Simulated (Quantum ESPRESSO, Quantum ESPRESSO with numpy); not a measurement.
# Band extrema and thermoelectric coefficients of AlN (6H polytype, cell built by hand), part 7 of 7

Wanted: the gap, valleys, effective masses and constant-relaxation-time transport of AlN (6H polytype, cell built by hand).

Quantum ESPRESSO 7.5; DFT PBEsol, scalar-relativistic, plane waves, GBRV ultrasoft pseudopotentials.

So far. Step 6 (Bands along a path): The path shows an indirect gap of 3.68 eV (valence top at Γ, conduction bottom at M). The least direct gap is 4.04 eV. Step 7 (Effective masses): The refined gap is 3.678 eV, 120 meV under the value on the ground-state mesh, which misses an extremum.

**8. Boltzmann transport at constant relaxation time**

Boltzmann transport with one relaxation time: doping only moves the chemical potential, and τ drops out of the Seebeck and Hall coefficients.

This step: DFT PBEsol, scalar-relativistic, plane waves, GBRV ultrasoft pseudopotentials (Quantum ESPRESSO with numpy post-processing).

Numbers from this step:

```yaml
hole_density_of_states_mass_at_300_k: 2.92 m_e, all valleys
electron_density_of_states_mass_at_300_k: 1.3 m_e, all valleys; rough where light
gap_used: 3.678 eV
```

Rigid bands, constant relaxation time; rows that the mesh does not resolve are left out; y agrees with x. Transport, by row, the first 40 of 48 rows:

```
T (K)  doping (cm^-3, + holes)  mu - E_VBM (eV)  S x (uV/K)  S z (uV/K)  sigma/tau x (1/(Ω m s))  sigma/tau z (1/(Ω m s))  kappa_e/tau x (W/(m K s))  kappa_e/tau z (W/(m K s))  S² sigma/tau x (W/(m K² s))  S² sigma/tau z (W/(m K² s))  R_H, B along z (cm³/C)  Lorenz number (1e-8 V²/K²)  conductivity mass (m_e)  minority/majority carriers  mean S with tau ~ 1/DOS (uV/K)
  300                 -1.00e21            3.974       -37.8       -35.8                  5.92e19                  3.12e19                    4.23e14                    2.19e14                      8.45e10                      4.01e10                 -0.0061                        2.38                    0.565                    2.20e-68                           -23.1
  300                 -3.00e20            3.813       -73.4       -59.2                  1.84e19                  1.18e19                    1.28e14                    7.64e13                      9.91e10                      4.16e10                 -0.0203                        2.29                    0.522                    3.60e-65                           -37.7
  300                 -1.00e20            3.732      -131.1      -134.5                  6.28e18                  4.18e18                    3.86e13                    2.28e13                      1.08e11                      7.56e10                 -0.0604                        1.99                    0.505                    2.50e-63                          -102.2
  300                 -3.00e19            3.681      -221.8      -234.6                  1.90e18                  1.18e18                    1.06e13                    6.10e12                      9.36e10                      6.51e10                  -0.201                        1.82                    0.508                    6.10e-62                          -193.1
  300                 -1.00e19            3.647      -312.9      -328.9                  6.36e17                  3.83e17                    3.42e12                    1.94e12                      6.23e10                      4.14e10                  -0.603                        1.77                    0.511                    6.90e-61                          -283.9
  300                 -3.00e18            3.614      -415.5      -432.7                  1.91e17                  1.13e17                    1.01e12                    5.72e11                      3.30e10                      2.12e10                   -2.01                        1.75                    0.512                    8.20e-60                          -386.3
  300                 -1.00e18            3.585      -509.8      -527.4                  6.36e16                  3.77e16                    3.36e11                    1.90e11                      1.65e10                      1.05e10                   -6.02                        1.74                    0.512                    7.60e-59                          -480.6
  300                 -1.00e17            3.525      -708.1      -725.8                  6.37e15                  3.76e15                    3.36e10                    1.89e10                       3.19e9                       1.98e9                   -60.2                        1.74                    0.513                    7.60e-57                          -678.8
  300                  1.00e17           0.1843       916.1       811.4                  6.61e14                  2.66e15                     5.18e9                    1.23e10                       5.55e8                       1.75e9                    70.1                         1.9                     2.13                    7.60e-57                           739.3
  300                  1.00e18           0.1248       717.8       613.1                  6.61e15                  2.65e16                    5.18e10                    1.23e11                       3.41e9                       9.97e9                    7.02                         1.9                     2.13                    7.60e-59                             541
  300                  3.00e18           0.0963       623.4       518.7                  1.98e16                  7.94e16                    1.55e11                    3.69e11                       7.71e9                      2.13e10                    2.34                         1.9                     2.13                    8.40e-60                           446.7
  300                  1.00e19           0.0648       520.4       415.9                  6.63e16                  2.62e17                    5.16e11                    1.22e12                      1.80e10                      4.53e10                   0.702                         1.9                     2.14                    7.50e-61                           344.1
  300                  3.00e19           0.0355         428       323.8                  2.00e17                  7.67e17                    1.53e12                    3.61e12                      3.66e10                      8.04e10                   0.234                        1.91                     2.17                    8.00e-62                           252.8
  300                  1.00e20           0.0014       330.5       228.1                  6.78e17                  2.36e18                    4.98e12                    1.15e13                      7.40e10                      1.23e11                  0.0706                        1.92                     2.27                    6.50e-63                           160.2
  300                  3.00e20          -0.0343       246.6       151.3                  2.13e18                  5.95e18                    1.44e13                    3.07e13                      1.29e11                      1.36e11                  0.0235                        1.95                     2.48                    5.40e-64                            94.3
  300                  1.00e21           -0.085       157.4        85.8                  7.87e18                  1.36e19                    4.92e13                    8.24e13                      1.95e11                      1.00e11                 0.00686                        2.05                     2.88                    2.30e-65                            64.7
  600                 -1.00e21            3.966       -74.8       -62.6                  5.88e19                  3.03e19                    8.08e14                    3.84e14                      3.29e11                      1.19e11                 -0.0061                        2.25                    0.571                    2.60e-34                           -41.4
  600                 -3.00e20            3.796      -135.5      -119.4                  1.82e19                  1.09e19                    2.36e14                    1.30e14                      3.35e11                      1.55e11                 -0.0203                        2.11                    0.536                    2.40e-32                           -87.2
  600                 -1.00e20              3.7      -211.6        -201                  6.17e18                  3.87e18                    7.48e13                    4.03e13                      2.76e11                      1.57e11                 -0.0607                        1.95                    0.521                    4.50e-31                          -164.3
  600                 -3.00e19            3.624      -308.6      -302.3                  1.86e18                  1.17e18                    2.17e13                    1.15e13                      1.77e11                      1.07e11                  -0.202                        1.87                    0.518                    6.60e-30                          -262.6
  600                 -1.00e19            3.563      -401.4      -396.5                  6.22e17                  3.89e17                    7.15e12                    3.78e12                      1.00e11                      6.12e10                  -0.606                        1.85                    0.518                    6.40e-29                          -355.8
  600                 -3.00e18            3.499      -504.5      -500.1                  1.87e17                  1.17e17                    2.14e12                    1.13e12                      4.75e10                      2.92e10                   -2.02                        1.84                    0.518                    7.30e-28                          -459.1
  600                 -1.00e18            3.442        -599      -594.7                  6.22e16                  3.89e16                    7.11e11                    3.75e11                      2.23e10                      1.38e10                   -6.06                        1.83                    0.517                    6.60e-27                          -553.6
  600                 -1.00e17            3.323      -797.3      -793.1                  6.22e15                  3.89e15                    7.11e10                    3.74e10                       3.96e9                       2.45e9                   -60.6                        1.83                    0.517                    6.70e-25                            -752
  600                  1.00e17           0.4445        1019       931.2                  8.03e14                  1.44e15                     9.64e9                    1.45e10                       8.34e8                       1.25e9                    66.8                        1.85                     2.78                    6.70e-25                           881.3
  600                  1.00e18           0.3254       820.8       732.8                  8.03e15                  1.44e16                    9.64e10                    1.45e11                       5.41e9                       7.73e9                    6.68                        1.85                     2.78                    6.70e-27                           682.9
  600                  3.00e18           0.2686       726.2       638.2                  2.41e16                  4.31e16                    2.89e11                    4.33e11                      1.27e10                      1.76e10                    2.23                        1.85                     2.78                    7.40e-28                           588.4
  600                  1.00e19           0.2062       622.5       534.7                  8.03e16                  1.43e17                    9.64e11                    1.44e12                      3.11e10                      4.10e10                   0.668                        1.85                     2.78                    6.60e-29                           485.1
  600                  3.00e19           0.1489         528       440.7                  2.41e17                  4.27e17                    2.89e12                    4.32e12                      6.73e10                      8.30e10                   0.222                        1.85                     2.79                    7.30e-30                           391.7
  600                  1.00e20           0.0852       424.7       339.4                  8.09e17                  1.39e18                    9.67e12                    1.42e13                      1.46e11                      1.60e11                  0.0666                        1.86                     2.81                    6.40e-31                           292.3
  600                  3.00e20           0.0241       331.4         251                  2.46e18                  3.92e18                    2.92e13                    4.17e13                      2.70e11                      2.47e11                  0.0221                        1.89                     2.87                    6.50e-32                           209.3
  600                  1.00e21           -0.052       231.3       165.6                  8.50e18                  1.11e19                    1.01e14                    1.30e14                      4.54e11                      3.04e11                  0.0065                        1.97                     3.01                    4.50e-33                           138.4
  900                 -1.00e21            3.951      -107.2       -85.6                  5.84e19                  2.89e19                    1.14e15                    4.89e14                      6.71e11                      2.12e11                -0.00611                        2.12                    0.581                    8.80e-23                           -62.8
  900                 -3.00e20            3.767      -182.1        -162                  1.80e19                  1.01e19                    3.35e14                    1.62e14                      5.97e11                      2.66e11                 -0.0203                           2                     0.55                    3.20e-21                          -127.3
  900                 -1.00e20            3.651      -265.7      -247.8                  6.07e18                  3.56e18                    1.09e14                    5.34e13                      4.28e11                      2.19e11                 -0.0609                        1.92                    0.539                    4.30e-20                          -209.6
  900                 -3.00e19            3.546      -365.3        -349                  1.83e18                  1.08e18                    3.24e13                    1.58e13                      2.44e11                      1.32e11                  -0.203                        1.89                    0.535                    5.50e-19                          -309.4
  900                 -1.00e19            3.458      -458.8        -443                  6.10e17                  3.63e17                    1.07e13                    5.23e12                      1.28e11                      7.13e10                  -0.608                        1.88                    0.534                    5.10e-18                            -403
  900                 -3.00e18            3.363      -562.1      -546.5                  1.83e17                  1.09e17                    3.22e12                    1.57e12                      5.79e10                      3.26e10                   -2.03                        1.87                    0.534                    5.80e-17                          -506.4
  900                 -1.00e18            3.278      -656.6      -641.1                  6.10e16                  3.64e16                    1.07e12                    5.22e11                      2.63e10                      1.50e10                   -6.08                        1.87                    0.533                    5.20e-16                          -600.9
  900                 -1.00e17            3.099        -855      -839.5                  6.10e15                  3.64e15                    1.07e11                    5.21e10                       4.46e9                       2.56e9                   -60.8                        1.87                    0.533                    5.20e-14                          -799.3
```

Mean of the diagonal. Table of Seebeck coefficient by p-type doping:

```
p-type doping (cm^-3)  300 K (μV/K)  600 K (μV/K)  900 K (μV/K)
               1.0e17           881           990          1047
               1.0e18           683           792           849
               3.0e18           588           697           754
               1.0e19           486           593           650
               3.0e19           393           499           556
               1.0e20           296           396           453
               3.0e20           215           305           359
               1.0e21           134           209           260
```

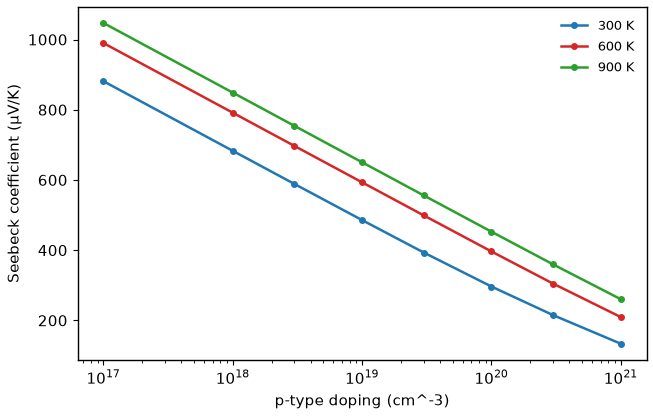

Seebeck coefficient against p-type doping.

Density of states against energy, zero at the valence-band maximum; read off at these points:

```
energy (eV)  density of states (states/eV/cell)
     -1.500                                8.01
     -1.250                                10.9
     -1.220                                11.9
     -1.000                                10.3
     -0.820                                12.9
     -0.750                                12.5
     -0.500                                8.04
     -0.250                                5.14
      0.000                               0.196
      0.250                                   0
      0.500                                   0
      0.750                                   0
      1.000                                   0
      1.250                                   0
      1.500                                   0
      1.750                                   0
      2.000                                   0
      2.250                                   0
      2.500                                   0
      2.750                                   0
      3.000                                   0
      3.250                                   0
      3.500                                   0
      3.750                               0.286
      4.000                               0.705
      4.250                                1.14
      4.500                                1.24
      4.750                                1.51
      5.000                                1.70
```

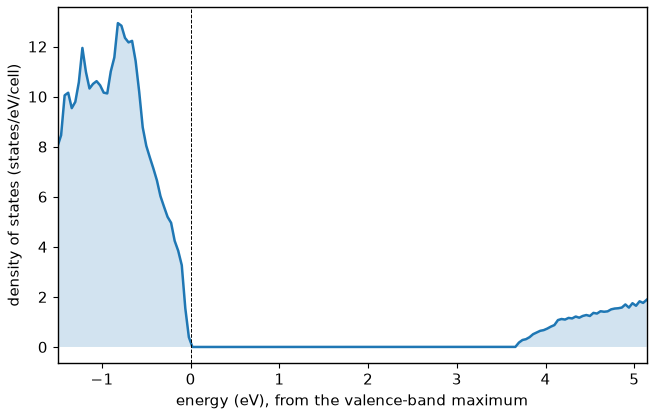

Density of states against energy.

Settings: bands on 18×18×4 points, 756 star functions (5 a point), sums on 121×121×20; no shift of the gap.

The thermal density-of-states mass of electrons, 1.3 mₑ, agrees with 1.2 mₑ from the curvature and the valley count.

**9. Summary of results**

| Item | Value |
| --- | --- |
| gap | 3.678 eV, indirect |
| valence-band maximum | Γ |
| conduction-band minimum | M |
| electron masses (mₑ) | 0.373, 0.534, 0.976 |
| electron valleys | 3 |
| hole masses (mₑ) | 0.241, 5.04, 5.04 |
| Seebeck coefficient at 300 K, n-type 1e19 cm⁻³ (x, y, z) | -313, -313, -329 µV/K |
| Seebeck coefficient at 300 K, p-type 1e19 cm⁻³ (x, y, z) | 520, 520, 416 µV/K |

AlN (6H polytype, cell built by hand) has an indirect gap of 3.68 eV at this level, from Γ to M, with conductivity masses of 0.54 mₑ (from the curvature) for electrons and 0.66 mₑ for holes. The conduction valley is anisotropic: its heaviest mass is 2.6 times its lightest. At 1e20 cm⁻³ and 300 K the power factor over τ is about equal for electrons and holes. Between 1e17 and 1e18 cm⁻³ the Seebeck coefficient of holes falls by 198 µV/K, the (k/e) ln 10 = 198 µV/K a decade of a non-degenerate gas. Semilocal functionals usually give gaps that are too small, and light masses that are too light along with them. The cell was built by hand with ideal stacking and relaxed free-standing, without a substrate.

Measured cost of this study's runs, whether or not they are used above (Quantum ESPRESSO's pw.x, PBEsol, AlN, 12 atoms, cutoff 45 Ry), all on 4 MPI ranks of Arm Neoverse V1, shared host:

| run | k-mesh | dense mesh | runs | wall time |
| --- | --- | --- | --- | --- |
| SCF | 6×6×2 | – | 1 | 14 s |
| cell relaxation | 9×9×2 | – | 1 | 2.2 min |
| SCF | 9×9×2 | – | 1 | 24 s |
| states at fixed density | 18×18×4 | 18×18×4 | 1 | 68 s |
| bands at fixed density | – | – | 2 | 44 s to 1.9 min each |

Each time is that of one step. Some steps read the files of earlier runs, which need not all be listed here.

[Launcher and loader lines and one remark on files are left out of these logs.]

[Logs are printed without paths, hosts, clocks, repeated set-up lines and the standing remarks that a program may print on its own settings, such as how far it seeks lower states.]

[Hosts, paths, dates, database ids (printed as entryN), source tags and the programs' standing remarks are cut or masked in the printed files.]
